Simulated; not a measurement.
# Geometry relaxation of Ge$_{2}$H$_{6}$SF$_{2}$ (part 1 of 2)

System: Ge$_{2}$H$_{6}$SF$_{2}$.
Method: RKS PBE/def2-SVP.

The input holds or restrains some coordinates. It belongs to a series of runs on one base structure; here: pulled along the bonds that form and break, towards end B. Figures and captions count atoms from 1; the log counts them from 0 in places.

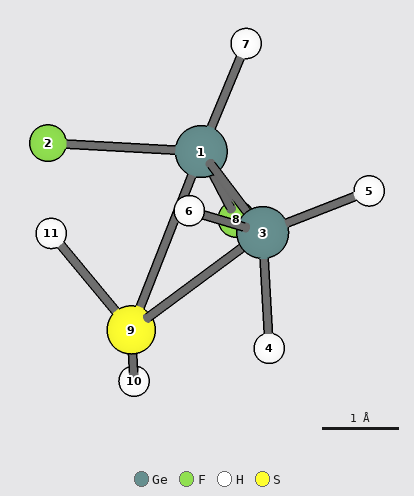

**Figure 1.** The structure as given in the input (ball-and-stick view, seen at a tilt; atoms are numbered from 1 in the order of the input). Sticks mark near contacts.

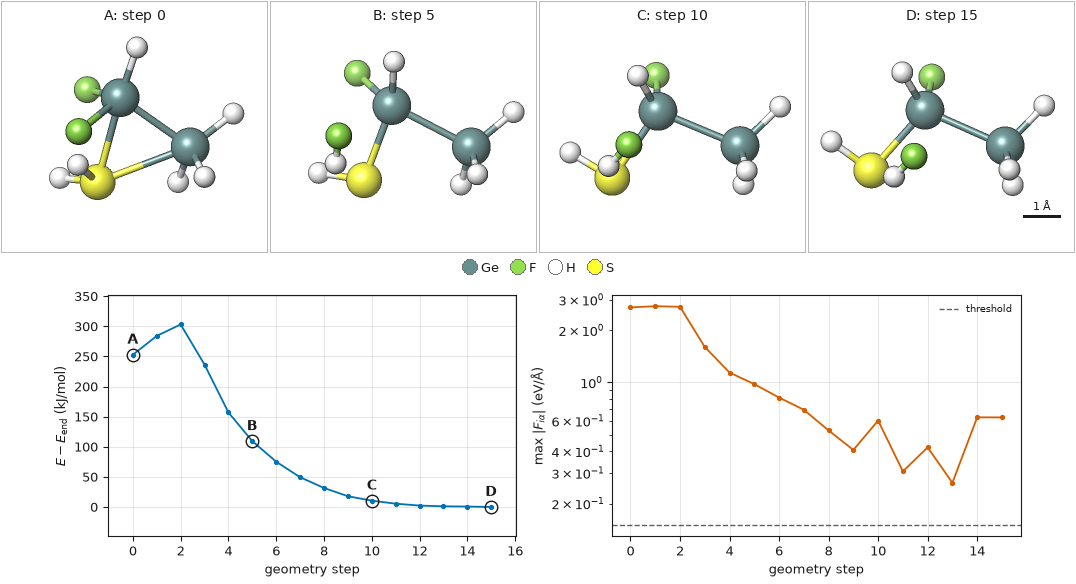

**Figure 2.** Frames of the restrained relaxation (ball-and-stick view, seen at a tilt) above the curves, on which the letters mark them (the first geometry is step 0 here and step 1 in the log).

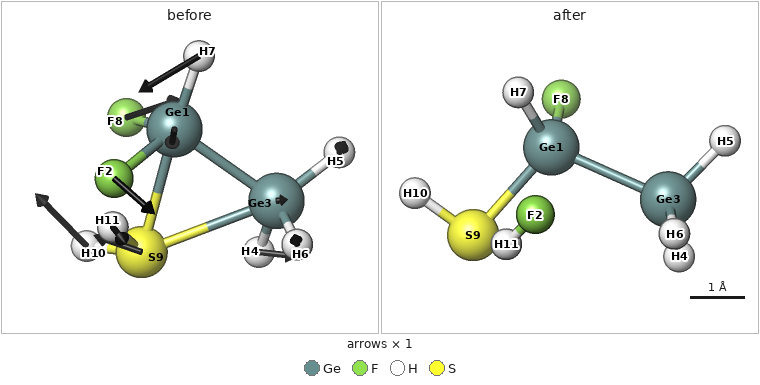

**Figure 3.** Before (left) and after (right) the restrained relaxation, at one scale (ball-and-stick view, seen at a tilt). The black arrows give the displacements, at true length. H10 moves most after the best rigid fit: 1.58 Å. Largest moves by element: H 1.58 Å, F 1.42 Å, S 1.04 Å, Ge 0.87 Å. Among the contacts that change: Ge3–S9 2.743 → 3.823 Å, S9–H11 1.659 → 2.592 Å, Ge1–F2 2.030 → 2.884 Å, Ge1–S9 2.550 → 2.258 Å. New bonds form: F2–H11 (1.20 → 0.93 Å). Bonds break: Ge1–F2 (2.03 → 2.88 Å). Among the angles that change: H7–Ge1–S9 176.6° → 110.5°, Ge3–Ge1–S9 67.2° → 108.9°, F8–Ge1–S9 72.8° → 105.9°. After 15 geometry steps the energy has fallen by 252.9 kJ/mol. Largest force component: 2.7 eV/Å at the start, 0.63 eV/Å at the end. (Atoms are counted from 1 in the order of the input.)

The input and output of the run follow.

Input:
```yaml
crystal:
  periodic: [false, false, false]
  atoms:
    - { symbol: Ge, position_ang: [0.0, 0.0, 0.0] }
    - { symbol: F, position_ang: [0.0, 0.0, 2.03] }
    - { symbol: Ge, position_ang: [2.2632, 0.0, -0.7992] }
    - { symbol: H, position_ang: [2.7487, -1.4611, -0.9782] }
    - { symbol: H, position_ang: [2.3309, 0.7367, -2.1612] }
    - { symbol: H, position_ang: [3.1736, 0.7244, 0.225] }
    - { symbol: H, position_ang: [-0.73, 1.2648, -0.5162] }
    - { symbol: F, position_ang: [-0.7913, -1.3709, -0.5594] }
    - { symbol: S, position_ang: [1.3309, -2.021, 0.8041] }
    - { symbol: H, position_ang: [0.5459, -3.1743, 0.6869] }
    - { symbol: H, position_ang: [0.6584, -0.9999, 1.926] }
basis:
  gaussian: { orbitals: def2-SVP }
hamiltonian:
  xc: pbe
relax:
  f_tol: 0.15
  max_steps: 25
  restrain:
    - { distance: [0, 8], at: 2.25, k: 30.0 }
    - { distance: [10, 1], at: 0.92, k: 30.0 }
    - { distance: [0, 1], at: 2.88, k: 30.0 }
    - { distance: [10, 8], at: 2.6, k: 30.0 }
```

Launched with:
```bash
dft run input.yaml --threads 4 --pin off --max-ram 5120MiB --backend cpu --events-out ev --progress --plain --runs-dir out
```

Output:
```
The last accepted step is kept in [file] (removed where the run ends without a failure and the disk answers)
Engine: dft, aarch64-unknown-linux-gnu
Functional definition: PBE
  parameter kappa = 0.804
  parameter beta = 0.06672455060314922
  exchange = pbe_x(kappa = kappa, mu = beta*pi^2/3)
  correlation = pbe_c(beta = beta)
1551 factors; their error is unknown
mean field evaluation 1: about -129349.5914 eV, gradient 5.0e1 eV
mean field evaluation 2: about -129336.5667 eV, gradient 1.0e2 eV
mean field evaluation 4: about -129353.4110 eV, gradient 5.2e0 eV
mean field evaluation 8: about -129353.4657 eV, gradient 1.4e-1 eV
mean field evaluation 16: about -129353.3630 eV, gradient 2.0e-4 eV
mean field -129353.36296779 eV, -4753.6484102079 hartree, gradient 5.4e-5 eV, S^2 0.000000; 0 other end points of the search recorded, 0 dependent functions left out
the calculation of the forces begins
reference -129353.36300753 eV, -4753.6484116682 hartree; 52, 52 occupied and 88, 88 virtual orbitals, 1551 factors
relax step   1: F+E_penalty+E_count = -129353.36296779 eV  Δ(F+E_penalty+E_count) = +0.000e0 eV  max|allowed force component| = 2.709e0 eV/Å  E_restraint = 26.64890345 eV  max|allowed force component, restraints' pulls added| = 2.394e1 eV/Å  Δτ_max = 0.0000 Å  (27 SCF iters, accepted)
  distance Ge 0 - S 8 = 2.5500 Å
  distance H 10 - F 1 = 1.2017 Å
  distance Ge 0 - F 1 = 2.0300 Å
  distance H 10 - S 8 = 1.6594 Å
these checks for a lower state are left out or cut short: starts, cluster_reference, orbital_swaps, neighbouring_geometries, increment
1551 factors; their error is unknown
mean field -129353.03865351 eV, -4753.6364918779 hartree, gradient 7.0e-6 eV, S^2 0.000000; 0 other end points of the search recorded, 0 dependent functions left out
[... from here on the field's lines of each further geometry are left out, up to the last ...]
relax step   2: F+E_penalty+E_count = -129353.03865351 eV  Δ(F+E_penalty+E_count) = +3.243e-1 eV  max|allowed force component| = 2.753e0 eV/Å  E_restraint = 11.93610527 eV  max|allowed force component, restraints' pulls added| = 1.564e1 eV/Å  Δτ_max = 0.1939 Å  (34 SCF iters, accepted)
relax step   3: F+E_penalty+E_count = -129352.84170588 eV  Δ(F+E_penalty+E_count) = +1.969e-1 eV  max|allowed force component| = 2.731e0 eV/Å  E_restraint = 3.41078851 eV  max|allowed force component, restraints' pulls added| = 8.702e0 eV/Å  Δτ_max = 0.1947 Å  (35 SCF iters, accepted)
relax step   4: F+E_penalty+E_count = -129353.53342137 eV  Δ(F+E_penalty+E_count) = -6.917e-1 eV  max|allowed force component| = 1.601e0 eV/Å  E_restraint = 0.19093448 eV  max|allowed force component, restraints' pulls added| = 1.665e0 eV/Å  Δτ_max = 0.1940 Å  (33 SCF iters, accepted)
relax step   5: F+E_penalty+E_count = -129354.35659136 eV  Δ(F+E_penalty+E_count) = -8.232e-1 eV  max|allowed force component| = 1.140e0 eV/Å  E_restraint = 0.03686141 eV  max|allowed force component, restraints' pulls added| = 7.426e-1 eV/Å  Δτ_max = 0.1913 Å  (32 SCF iters, accepted)
relax step   6: F+E_penalty+E_count = -129354.85133343 eV  Δ(F+E_penalty+E_count) = -4.947e-1 eV  max|allowed force component| = 9.780e-1 eV/Å  E_restraint = 0.01809894 eV  max|allowed force component, restraints' pulls added| = 5.838e-1 eV/Å  Δτ_max = 0.1949 Å  (29 SCF iters, accepted)
relax step   7: F+E_penalty+E_count = -129355.20472965 eV  Δ(F+E_penalty+E_count) = -3.534e-1 eV  max|allowed force component| = 8.180e-1 eV/Å  E_restraint = 0.01280225 eV  max|allowed force component, restraints' pulls added| = 5.162e-1 eV/Å  Δτ_max = 0.1949 Å  (28 SCF iters, accepted)
relax step   8: F+E_penalty+E_count = -129355.47187614 eV  Δ(F+E_penalty+E_count) = -2.671e-1 eV  max|allowed force component| = 6.954e-1 eV/Å  E_restraint = 0.01048156 eV  max|allowed force component, restraints' pulls added| = 3.944e-1 eV/Å  Δτ_max = 0.2000 Å  (29 SCF iters, accepted)
relax step   9: F+E_penalty+E_count = -129355.65637926 eV  Δ(F+E_penalty+E_count) = -1.845e-1 eV  max|allowed force component| = 5.290e-1 eV/Å  E_restraint = 0.00846505 eV  max|allowed force component, restraints' pulls added| = 4.313e-1 eV/Å  Δτ_max = 0.2000 Å  (29 SCF iters, accepted)
relax step  10: F+E_penalty+E_count = -129355.79866991 eV  Δ(F+E_penalty+E_count) = -1.423e-1 eV  max|allowed force component| = 4.079e-1 eV/Å  E_restraint = 0.00809891 eV  max|allowed force component, restraints' pulls added| = 3.125e-1 eV/Å  Δτ_max = 0.2000 Å  (29 SCF iters, accepted)
relax step  11: F+E_penalty+E_count = -129355.87511155 eV  Δ(F+E_penalty+E_count) = -7.644e-2 eV  max|allowed force component| = 6.027e-1 eV/Å  E_restraint = 0.02329454 eV  max|allowed force component, restraints' pulls added| = 1.587e0 eV/Å  Δτ_max = 0.1953 Å  (31 SCF iters, accepted)
relax step  12: F+E_penalty+E_count = -129355.92718957 eV  Δ(F+E_penalty+E_count) = -5.208e-2 eV  max|allowed force component| = 3.068e-1 eV/Å  E_restraint = 0.01253756 eV  max|allowed force component, restraints' pulls added| = 8.570e-1 eV/Å  Δτ_max = 0.1932 Å  (29 SCF iters, accepted)
relax step  13: F+E_penalty+E_count = -129355.95955069 eV  Δ(F+E_penalty+E_count) = -3.236e-2 eV  max|allowed force component| = 4.223e-1 eV/Å  E_restraint = 0.00670314 eV  max|allowed force component, restraints' pulls added| = 3.642e-1 eV/Å  Δτ_max = 0.2000 Å  (29 SCF iters, accepted)
relax step  14: F+E_penalty+E_count = -129355.97214913 eV  Δ(F+E_penalty+E_count) = -1.260e-2 eV  max|allowed force component| = 2.637e-1 eV/Å  E_restraint = 0.01578406 eV  max|allowed force component, restraints' pulls added| = 8.036e-1 eV/Å  Δτ_max = 0.1950 Å  (29 SCF iters, accepted)
relax step  15: F+E_penalty+E_count = -129355.97615410 eV  Δ(F+E_penalty+E_count) = -4.005e-3 eV  max|allowed force component| = 6.292e-1 eV/Å  E_restraint = 0.00461722 eV  max|allowed force component, restraints' pulls added| = 2.760e-1 eV/Å  Δτ_max = 0.2000 Å  (30 SCF iters, accepted)
the calculation of the forces begins
reference -129355.98436026 eV, -4753.7447446042 hartree; 52, 52 occupied and 88, 88 virtual orbitals, 1551 factors
relax step  16: F+E_penalty+E_count = -129355.98432154 eV  Δ(F+E_penalty+E_count) = -8.167e-3 eV  max|allowed force component| = 6.285e-1 eV/Å  E_restraint = 0.00546077 eV  max|allowed force component, restraints' pulls added| = 6.107e-2 eV/Å  Δτ_max = 0.0777 Å  (25 SCF iters, accepted)
  distance Ge 0 - S 8 = 2.2577 Å
  distance H 10 - F 1 = 0.9347 Å
  distance Ge 0 - F 1 = 2.8842 Å
  distance H 10 - S 8 = 2.5915 Å
1551 factors; their error is unknown
mean field evaluation 128: about -129356.0903 eV, gradient 5.0e-1 eV
mean field -129355.98432154 eV, -4753.7447431812 hartree, gradient 5.8e-5 eV, S^2 0.000000; 1 other end points of the search recorded, 0 dependent functions left out
the calculation of the forces begins
reference -129355.98436026 eV, -4753.7447446042 hartree; 52, 52 occupied and 88, 88 virtual orbitals, 1551 factors
Total energy: -129355.98436026 eV, -4753.7447446042 hartree
Atom 0 at     0.211404    -0.803911    -0.366859 Å, force    -0.060926     0.141207    -0.222846 eV/Å
Atom 1 at     0.982861     0.368480     2.152846 Å, force    -0.016339     0.471625    -0.011664 eV/Å
Atom 2 at     2.365300     0.212224    -0.888021 Å, force     0.021686    -0.004579     0.004281 eV/Å
Atom 3 at     3.332497    -0.944000    -1.253394 Å, force    -0.006506     0.006606     0.005130 eV/Å
Atom 4 at     2.194403     1.131872    -2.123248 Å, force    -0.010138    -0.007804     0.005661 eV/Å
Atom 5 at     2.930796     1.014700     0.303295 Å, force     0.002638     0.009723    -0.005658 eV/Å
Atom 6 at    -0.990852     0.020511     0.163548 Å, force     0.028284    -0.031896     0.008081 eV/Å
Atom 7 at    -0.362864    -1.418001    -1.931517 Å, force    -0.009940    -0.007868     0.005562 eV/Å
Atom 8 at     0.553123    -2.623240     0.925648 Å, force     0.024405     0.052857     0.256878 eV/Å
Atom 9 at    -0.754649    -2.723989     1.302809 Å, force     0.032883    -0.001347    -0.013867 eV/Å
Atom 10 at     1.068281    -0.535948     2.372692 Å, force    -0.006048    -0.628524    -0.031557 eV/Å
Dipole moment:     0.036342     0.046007     0.374387 e Å
```

Trajectory as extended XYZ (Å, eV, eV/Å), 16 frames, from step=1 to step=16:
```
11
Properties=species:S:1:pos:R:3:forces:R:3 step=1 energy=-129353.36297
Ge    0.0000    0.0000    0.0000    2.1979   1.6905   0.6174
F     0.0000    0.0000    2.0300   -0.5007   0.8024  -0.8255
Ge    2.2632    0.0000   -0.7992    0.9266   0.5874  -0.9022
H     2.7487   -1.4611   -0.9782    0.3048   0.5674  -0.5618
H     2.3309    0.7367   -2.1612    0.0616   0.3762  -0.1935
H     3.1736    0.7244    0.2250    0.0754   0.0427   0.0220
H    -0.7300    1.2648   -0.5162   -0.8214   0.1257   0.5916
F    -0.7913   -1.3709   -0.5594   -2.6758  -1.4266  -1.4330
S     1.3309   -2.0210    0.8041    0.1498  -2.3527   2.7092
H     0.5459   -3.1743    0.6869    0.1156   0.7741   0.4911
H     0.6584   -0.9999    1.9260    0.1662  -1.1870  -0.5153
11
Properties=species:S:1:pos:R:3:forces:R:3 step=2 energy=-129353.03865
Ge    0.0743   -0.0543   -0.1196    0.9442   1.4027   1.0055
F    -0.0023    0.0062    2.1879    0.5312  -0.6716  -0.9154
Ge    2.2843    0.0071   -0.8149    1.8888   0.6586  -1.2914
H     2.7540   -1.4542   -0.9868    0.4791   0.6435  -0.6041
H     2.3323    0.7434   -2.1663    0.1230   0.4474  -0.3180
H     3.1755    0.7255    0.2256    0.0100   0.1296   0.0358
H    -0.7360    1.2587   -0.5077   -0.3766  -0.3855   0.7114
F    -0.8300   -1.3943   -0.5823   -2.7002  -1.2080  -1.4896
S     1.3630   -2.0763    0.6723   -0.3157  -1.6648   2.7532
H     0.5397   -3.1772    0.6903   -0.1689   0.2753   0.3343
H     0.5756   -0.8859    2.0593   -0.4150   0.3729  -0.2217
```

Timing: the PBE/def2-SVP relaxation behind this (11 atoms in its input) took 31 s (wall time) on 4 threads of Arm Neoverse V1, with a peak memory of 0.22 GiB. The host was shared, so the time is rough. The program was a development build.
